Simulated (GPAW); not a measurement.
**Property calculation, with input and output: CHAlClN (charge −2) (part 1 of 2)**

- system: CHAlClN, charge −2
- method: PBE/dzp, scalar-relativistic datasets (GPAW 26.7.0)

Some settings of this run were made unusual or wrong on purpose. The geometry comes from this level: GFN2-xTB.

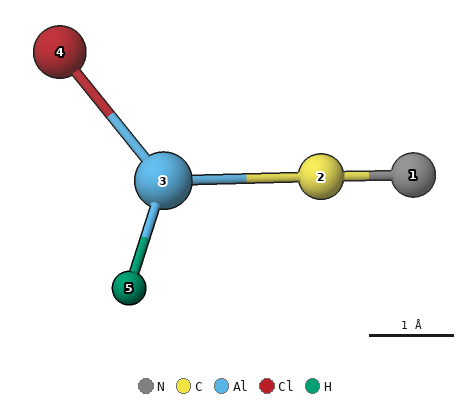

The structure as given in the input (ball-and-stick view, seen at a tilt; atoms are numbered from 1 in the order of the input). Sticks mark near contacts. Bond lengths as drawn: Al–C 1.97 Å, Al–Cl 2.01 Å, Al–H 1.53 Å and C–N 1.15 Å.

### Input (chalcln_sp.py)
```python
import numpy as np
from ase import Atoms
from ase.units import Bohr
from gpaw import GPAW

# Geometry
positions_bohr = np.array(
              [[  2.839125,  -2.559483,   2.590852],
               [  1.519850,  -1.318424,   1.383412],
               [ -0.694304,   0.836279,  -0.707381],
               [ -3.940986,  -0.487304,  -2.175056],
               [  0.276316,   3.528931,  -1.091827]])
system = Atoms(['N', 'C', 'Al', 'Cl', 'H'], positions=positions_bohr * Bohr)
system.set_cell([14.0, 14.0, 14.0])
system.center()

# DFT calculator
calc = GPAW(mode='lcao',
            charge=-2,
            h=0.18,
            poissonsolver={'name': 'MomentCorrectionPoissonSolver', 'poissonsolver': 'fast', 'moment_corrections': 4},
            maxiter=86,
            xc='PBE',
            basis='dzp',
            txt='-')
system.calc = calc

energy = system.get_potential_energy()
print(f'Energy = {energy:.5f} eV')
forces = system.get_forces()
print('Forces (eV/Ang)')
for symbol, f in zip(system.symbols, forces):
    print(f'{symbol:2} {f[0]:9.4f} {f[1]:9.4f} {f[2]:9.4f}')
homo, lumo = calc.get_homo_lumo()
print(f'HOMO: {homo:.3f} eV')
print(f'LUMO = {lumo:.3f} eV')
print(f'Gap = {lumo - homo:.3f} eV')
```

Hardware: 1 thread of Arm Neoverse V1, 24 GiB of memory available, shared host.

Launch command:
```bash
OMP_NUM_THREADS=1 python chalcln_sp.py
```

### What the program printed
```
__  _  _
 | _ |_)|_||  |
 |__||  | ||/\| - 26.7.0

units:  Angstrom and eV
cores:  1
OpenMP: False

Versions:
  Python: 3.12.14
  ASE:    3.29.0
  Numpy:  2.5.5
  Scipy:  1.18.1
  Libxc:  7.0.0

        _gpaw.cpython-312-aarch64-linux-gnu.so

Input parameters:
  mode=LCAO(),
  basis={'default': 'dzp'},
  charge=-2,
  h=0.18,
  maxiter=86,
  poissonsolver=PoissonSolver(name='MomentCorrectionPoissonSolver', poissonsolver='fast', moment_corrections=4),
  xc=XC(name='PBE')
          .---------------------------------.
         /|                                 |
        / |                                 |
       /  |                                 |
      /   |                                 |
     /    |                                 |
    /     |                                 |
   /      |                                 |
  /       |                                 |
 *        |                                 |
 |        |                                 |
 |        |                                 |
 |        |                                 |
 |        |           Al CN                 |
 |        |                                 |
 |        |       Cl                        |
 |        |                                 |
 |        .---------------------------------.
 |       /                                 /
 |      /                                 /
 |     /                                 /
 |    /                                 /
 |   /                                 /
 |  /                                 /
 | /                                 /
 |/                                 /
 *---------------------------------*

Atoms  # Å, Bohr magnetons
|   | symbol |        x |        y |        z |    initial magnetic moments |
|---|--------|----------|----------|----------|-----------------------------|
| 0 |      N | 8.793940 | 5.389075 | 8.261005 | ( 0.0000,  0.0000,  0.0000) |
| 1 |      C | 8.095810 | 6.045815 | 7.622055 | ( 0.0000,  0.0000,  0.0000) |
| 2 |     Al | 6.924130 | 7.186035 | 6.515655 | ( 0.0000,  0.0000,  0.0000) |
| 3 |     Cl | 5.206060 | 6.485625 | 5.738995 | ( 0.0000,  0.0000,  0.0000) |
| 4 |      H | 7.437760 | 8.610925 | 6.312215 | ( 0.0000,  0.0000,  0.0000) |

Unit cell  # Å
| periodic |         x |         y |         z |   lengths |    angles |
|----------|-----------|-----------|-----------|-----------|-----------|
|       no | 14.000000 |  0.000000 |  0.000000 | 14.000000 | 90.000000 |
|       no |  0.000000 | 14.000000 |  0.000000 | 14.000000 | 90.000000 |
|       no |  0.000000 |  0.000000 | 14.000000 | 14.000000 | 90.000000 |

Number of symmetries: 1
Symmetry operations  # r_c * U_cc + t_c -> r_c
|   | kind |            matrix            |
|---|------|------------------------------|
| 0 |  E   |  1, 0, 0,  0, 1, 0,  0, 0, 1 |

BZ-sampling:
  Number of BZ points: 1
  Number of IBZ points: 1

  Monkhorst-Pack size: [1, 1, 1]
  Monkhorst-Pack shift: [0, 0, 0]

K-points  # in reciprocal-cell coordinates
|   |                                coordinates |     weight |
|---|--------------------------------------------|------------|
| 0 | (  0.00000000,   0.00000000,   0.00000000) | 1.00000000 |

basis functions: 57
Spin-components: 1 (collinear spins)
Bands:           17
Projectors:      23
Spin-degeneracy: 2
Datatype:        <class 'float'>

  Storage: CPU
  Wave functions: 7_752 bytes (7_752 per core)

Parallelization:
  kpt:    1
  domain: 1
  band:   1

Density:
  Valence electrons: 20.0
  Components: 1
  Grid points: [76 76 76]
  Charge: -2.0  # |e|

Potential:
  Grid points: [76 76 76]

species:
  N:
    name:    Nitrogen
    Z:       7.0
    valence: 5
    core:    2
    charge:  0.0  # [|e|]
    file:    N.PBE.gz
    compensation charges:
      type: gauss
      rc: 0.18  # [Å]
      lmax: 2
    cutoffs:
      filter: 1.11  # [Å]
      core: 0.96  # [Å]
    projectors
    | kind |    occ | energy [eV] | rcut [Å] |
    |------|--------|-------------|----------|
    |   2s |  2.000 |     -18.583 |    0.603 |
    |   2p |  3.000 |      -7.089 |    0.529 |
    |    s |        |       8.629 |    0.603 |
    |    p |        |      20.123 |    0.529 |
    |    d |        |       0.000 |    0.577 |

    LCAO basis set for N:
      Name: dzp
      File: N.dzp.basis.gz
      Number of radial functions: 5
      Number of spherical harmonics: 13
        l=0, rc=4.8594 Bohr: 2s-sz confined orbital
        l=1, rc=6.0625 Bohr: 2p-sz confined orbital
        l=0, rc=2.6094 Bohr: 2s-dz split-valence wave
        l=1, rc=3.2656 Bohr: 2p-dz split-valence wave
        l=2, rc=6.0625 Bohr: d-type Gaussian polarization
      Number of RI-basis functions 0

  C:
    name:    Carbon
    Z:       6.0
    valence: 4
    core:    2
    charge:  0.0  # [|e|]
    file:    C.PBE.gz
    compensation charges:
      type: gauss
      rc: 0.20  # [Å]
      lmax: 2
    cutoffs:
      filter: 1.14  # [Å]
      core: 1.14  # [Å]
    projectors
    | kind |    occ | energy [eV] | rcut [Å] |
    |------|--------|-------------|----------|
    |   2s |  2.000 |     -13.751 |    0.635 |
    |   2p |  2.000 |      -5.284 |    0.635 |
    |    s |        |      13.461 |    0.635 |
    |    p |        |      21.927 |    0.635 |
    |    d |        |       0.000 |    0.635 |

    LCAO basis set for C:
      Name: dzp
      File: C.dzp.basis.gz
      Number of radial functions: 5
      Number of spherical harmonics: 13
        l=0, rc=5.5469 Bohr: 2s-sz confined orbital
        l=1, rc=6.6719 Bohr: 2p-sz confined orbital
        l=0, rc=3.0312 Bohr: 2s-dz split-valence wave
        l=1, rc=3.7500 Bohr: 2p-dz split-valence wave
        l=2, rc=6.6719 Bohr: d-type Gaussian polarization
      Number of RI-basis functions 0

  Al:
    name:    Aluminium
    Z:       13.0
    valence: 3
    core:    10
    charge:  0.0  # [|e|]
    file:    Al.PBE.gz
    compensation charges:
      type: gauss
      rc: 0.34  # [Å]
      lmax: 2
    cutoffs:
      filter: 1.91  # [Å]
      core: 2.36  # [Å]
    projectors
    | kind |    occ | energy [eV] | rcut [Å] |
    |------|--------|-------------|----------|
    |   3s |  2.000 |      -7.753 |    1.085 |
    |   3p |  1.000 |      -2.712 |    1.085 |
    |    s |        |      19.459 |    1.085 |
    |    p |        |      24.499 |    1.085 |
    |    d |        |       0.000 |    1.085 |

    LCAO basis set for Al:
      Name: dzp
      File: Al.dzp.basis.gz
      Number of radial functions: 5
      Number of spherical harmonics: 13
        l=0, rc=7.8750 Bohr: 3s-sz confined orbital
        l=1, rc=10.4219 Bohr: 3p-sz confined orbital
        l=0, rc=4.6094 Bohr: 3s-dz split-valence wave
        l=1, rc=6.2812 Bohr: 3p-dz split-valence wave
        l=2, rc=10.4219 Bohr: d-type Gaussian polarization
      Number of RI-basis functions 0

  Cl:
    name:    Chlorine
    Z:       17.0
    valence: 7
    core:    10
    charge:  0.0  # [|e|]
    file:    Cl.PBE.gz
    compensation charges:
      type: gauss
      rc: 0.25  # [Å]
      lmax: 2
    cutoffs:
      filter: 1.40  # [Å]
      core: 1.49  # [Å]
    projectors
    | kind |    occ | energy [eV] | rcut [Å] |
    |------|--------|-------------|----------|
    |   3s |  2.000 |     -20.689 |    0.794 |
    |   3p |  5.000 |      -8.594 |    0.794 |
    |    s |        |       6.523 |    0.794 |
    |    p |        |      18.617 |    0.794 |
    |    d |        |       0.000 |    0.794 |

    LCAO basis set for Cl:
      Name: dzp
      File: Cl.dzp.basis.gz
      Number of radial functions: 5
      Number of spherical harmonics: 13
        l=0, rc=5.1719 Bohr: 3s-sz confined orbital
        l=1, rc=6.2656 Bohr: 3p-sz confined orbital
        l=0, rc=2.8281 Bohr: 3s-dz split-valence wave
        l=1, rc=3.5156 Bohr: 3p-dz split-valence wave
        l=2, rc=6.2656 Bohr: d-type Gaussian polarization
      Number of RI-basis functions 0

  H:
    name:    Hydrogen
    Z:       1.0
    valence: 1
    core:    0
    charge:  0.0  # [|e|]
    file:    H.PBE.gz
    compensation charges:
      type: gauss
      rc: 0.15  # [Å]
      lmax: 2
    cutoffs:
      filter: 0.85  # [Å]
      core: 0.53  # [Å]
    projectors
    | kind |    occ | energy [eV] | rcut [Å] |
    |------|--------|-------------|----------|
    |   1s |  1.000 |      -6.494 |    0.476 |
    |    s |        |      20.717 |    0.476 |
    |    p |        |       0.000 |    0.476 |

    LCAO basis set for H:
      Name: dzp
      File: H.dzp.basis.gz
      Number of radial functions: 3
      Number of spherical harmonics: 5
        l=0, rc=6.4219 Bohr: 1s-sz confined orbital
        l=0, rc=3.6094 Bohr: 1s-dz split-valence wave
        l=1, rc=6.4219 Bohr: p-type Gaussian polarization
      Number of RI-basis functions 0

Reference energy: -21680.212443  # eV

eigensolver:
  <gpaw.new.lcao.eigensolver.LCAOEigensolver object at 0xf6aedad79850>
density mixing:
  MSR1-Mixer
  Pratt-step length: 0.05
  Maximum mixing coefficient: 0.75
  Old densities: 10
  SVD Regularization: 0.005
  Good broyden scale: 1.0
  Trust region scale: 1.0
  Backstep threshold: 4.0
  History deletion threshold: 6.0
  Fourier metric: weight=20.0, sigma=0.015

occupation numbers:
  # Zero width

FastPoissonSolver using
    Stencil: 6*3+1=19 point O(h^6) finite-difference Laplacian
    FFT axes: []
    FST axes: [np.int64(0), np.int64(1), np.int64(2)]

    1 moment corrections:
      [center] range(0, 4)
xc functional:
  name: PBE with 2 nearest neighbor stencil
interpolation: tri-quintic # 5. degree polynomial
```

Run time: the GPAW run behind this (5 atoms in its input) took 30 s of wall time on one thread of Arm Neoverse V1. The machine was shared with other jobs.
